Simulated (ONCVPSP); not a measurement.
# Pseudopotential generation, with input and output: Fe

System: iron (Fe, Z = 26), core [Ne], reference valence 3s2 3p6 3d6 4s1 4p1, valence charge 16.
Method: ONCV potential, revPBE, scalar-relativistic, made with ONCVPSP 4.0.1.

### Input file
```
# ATOM AND REFERENCE CONFIGURATION
# atsym  z   nc   nv     iexc    psfile
  Fe 26.00    3    5  -102130      upf
#
#   n    l    f
    1    0    2.00
    2    0    2.00
    2    1    6.00
    3    0    2.00
    3    1    6.00
    3    2    6.00
    4    0    1.00
    4    1    1.00
#
# PSEUDOPOTENTIAL AND OPTIMIZATION
# lmax
    3
#
#   l,   rc,      ep,       ncon, nbas, qcut
    0    1.40    0.00    5    9    7.90
    1    1.70    0.00    4    8    9.20
    2    1.45    0.00    4    8   12.90
    3    1.70    0.02    3    6    6.90
#
# LOCAL POTENTIAL
# lloc, lpopt,  rc(5),   dvloc0
    4    5    1.15    0.00
#
# VANDERBILT-KLEINMAN-BYLANDER PROJECTORs
# l, nproj, debl
    0    2    2.10
    1    2    1.10
    2    2    3.80
    3    2    0.40
#
# MODEL CORE CHARGE
# icmod, fcfact, rcfact
    3    5.50    1.10
#
# LOG DERIVATIVE ANALYSIS
# epsh1, epsh2, depsh
   -5.00    5.00    0.04
#
# OUTPUT GRID
# rlmax, drl
    6.00    0.01
#
# TEST CONFIGURATIONS
# ncnf
    4
# nvcnf
#   n    l    f
    5
    3    0    2.00
    3    1    6.00
    3    2    6.00
    4    0    2.00
    4    1    0.00
#
    5
    3    0    2.00
    3    1    6.00
    3    2    6.00
    4    0    1.00
    4    1    0.00
#
    5
    3    0    2.00
    3    1    6.00
    3    2    6.00
    4    0    0.00
    4    1    0.00
#
    5
    3    0    2.00
    3    1    6.00
    3    2    6.50
    4    0    1.50
    4    1    0.00
#
```

Hardware: 1 CPU thread, shared host.

Launched with:
```bash
oncvpsp.x < Fe.dat > Fe.out
```

### Output (extracts)
```
ONCVPSP  (Optimized Norm-Conservinng Vanderbilt PSeudopotential)
scalar-relativistic version 4.0.1

#   n    l    f        energy (Ha)
    1    0    2.00    -2.5729344E+02
    2    0    2.00    -3.0189352E+01
    2    1    6.00    -2.5726086E+01
    3    0    2.00    -3.5212337E+00
    3    1    6.00    -2.2708901E+00
    3    2    6.00    -3.3581325E-01
    4    0    1.00    -2.3116694E-01
    4    1    1.00    -7.6318973E-02

Reference configufation results
  iterations    35
  all-electron total energy (Ha)   -1.27243916D+03

Begin loop to  construct optimized pseudo wave functions
and semi-local pseudopoentials for all angular momenta

Calculating optimized projector #   1

 for l=   0

    Fraction of norm inside rc  0.956454
    Optimizing pswf for qcut=   7.91 a_B^-1,  ecut=  31.25 Ha
    Residual kinetic energy error=  1.27D-04 Ha

    Energy error per electron        Cutoff
         Ha          eV             Ha
         0.01000     0.27211       16.17
         0.00100     0.02721       25.06
         0.00010     0.00272       34.66
         0.00001     0.00027      110.72

Calculating optimized projector #   2

 for l=   0

    Fraction of norm inside rc  0.048992
    Optimizing pswf for qcut=   7.91 a_B^-1,  ecut=  31.25 Ha
    Residual kinetic energy error=  5.46D-05 Ha

    Energy error per electron        Cutoff
         Ha          eV             Ha
         0.01000     0.27211        7.16
         0.00100     0.02721       21.54
         0.00010     0.00272       29.43
         0.00001     0.00027       68.83

Calculating optimized projector #   1

 for l=   1

    Fraction of norm inside rc  0.975389
    Optimizing pswf for qcut=   9.19 a_B^-1,  ecut=  42.21 Ha
    Residual kinetic energy error=  8.37D-08 Ha

    Energy error per electron        Cutoff
         Ha          eV             Ha
         0.01000     0.27211       22.25
         0.00100     0.02721       27.88
         0.00010     0.00272       32.39
         0.00001     0.00027       36.13

Calculating optimized projector #   2

 for l=   1

    Fraction of norm inside rc  0.033658
    Optimizing pswf for qcut=   9.19 a_B^-1,  ecut=  42.21 Ha
    Residual kinetic energy error=  2.27D-08 Ha

    Energy error per electron        Cutoff
         Ha          eV             Ha
         0.01000     0.27211       14.20
         0.00100     0.02721       21.54
         0.00010     0.00272       27.79
         0.00001     0.00027       32.79

   Wellstate for l =  2  n =  5
     eigenvalue =   3.4642
     asymptotic potential =   3.9642
     half-point radius =  2.6517

Calculating optimized projector #   1

 for l=   2

    Fraction of norm inside rc  0.766492
    Optimizing pswf for qcut=  12.89 a_B^-1,  ecut=  83.12 Ha
    Residual kinetic energy error=  4.18D-08 Ha

    Energy error per electron        Cutoff
         Ha          eV             Ha
         0.01000     0.27211       45.32
         0.00100     0.02721       55.04
         0.00010     0.00272       62.94
         0.00001     0.00027       69.23

Calculating optimized projector #   2

 for l=   2

    Fraction of norm inside rc  0.153273
    Optimizing pswf for qcut=  12.89 a_B^-1,  ecut=  83.12 Ha
    Residual kinetic energy error=  2.49D-07 Ha

    Energy error per electron        Cutoff
         Ha          eV             Ha
         0.01000     0.27211       48.81
         0.00100     0.02721       59.58
         0.00010     0.00272       67.87
         0.00001     0.00027       74.34

   Wellstate for l =  3  n =  4
     eigenvalue =   0.0200
     asymptotic potential =   0.5200
     half-point radius =106.7769

   Wellstate for l =  3  n =  5
     eigenvalue =   0.4200
     asymptotic potential =   0.9200
     half-point radius = 11.7433

Calculating optimized projector #   1

 for l=   3

    Fraction of norm inside rc  0.000000
    Optimizing pswf for qcut=   6.90 a_B^-1,  ecut=  23.79 Ha
    Residual kinetic energy error=  4.63D-03 Ha
 ERROR pspot:  first pseudo wave function has node,          program will stop
 ERROR pspot: try changing psp parameters for this l
```

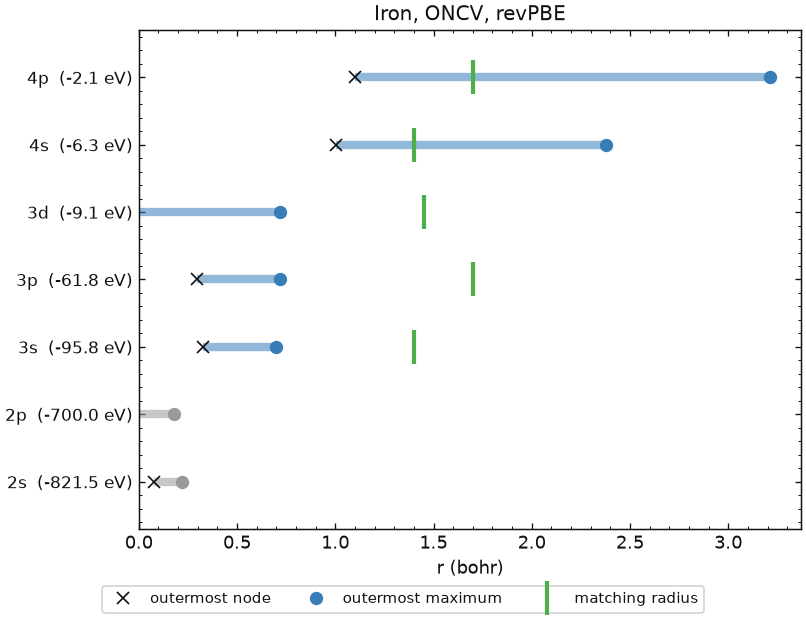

Figure 1. Outer shells of the all-electron reference atom: each bar runs from the outermost node (or the nucleus) to the outermost maximum of u(r); the tick is the radius chosen for the pseudo-wave. Shells without a tick have no pseudo-wave of their own. Levels, nodes and maxima are from ld1.x, scalar-relativistic.

- Radii against the shells: 3s: 1.40 bohr, outside the maximum; 3p: 1.70 bohr, outside the maximum; 3d: 1.45 bohr, outside the maximum; 4s: 1.40 bohr, between node and maximum; 4p: 1.70 bohr, between node and maximum.

### Outcome

- outcome: ended with an error
- wall time: 2 s

### What went wrong

The generator stopped with the message “ERROR pspot: first pseudo wave function has node, program will stop”. In words: the optimised pseudo-wave of the first projector has a node, so the radial equation cannot be inverted for a potential. It was at work on the f channel when it stopped.
